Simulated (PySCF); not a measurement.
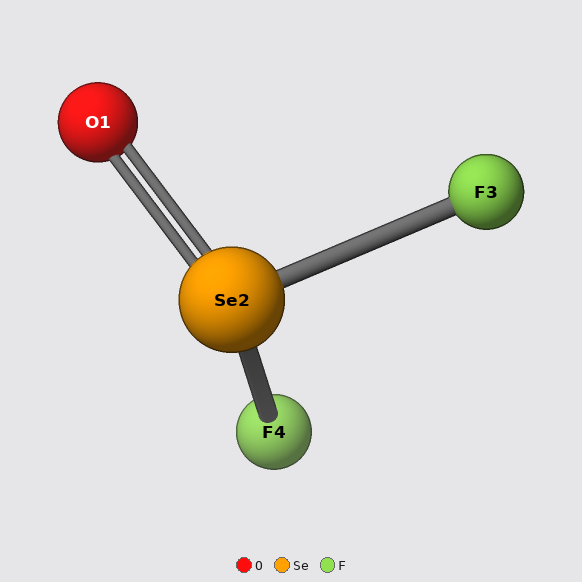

The computed structure is the end point of a GFN2-xTB optimisation. No frequency run is at hand to confirm it as a minimum. Method: delta-SCF UKS SCAN, pcX-2 on the ionised atom, pcseg-1 elsewhere, spin-free X2C (PySCF 2.14.0).

Give the core-electron binding energies (to vacuum) of O1 1s, F3 1s.

```tsv
atom	level	binding energy (eV)
O1	1s	539.5
F3	1s	692.1
```

The geometry is semi-empirical. Around Se such bond lengths and angles can be off by a tenth of an ångström or more and by several degrees, and values that hang on the shape move with them.

The PySCF run behind this (4 atoms in its input) took 3.8 s on one thread (processor not recorded).
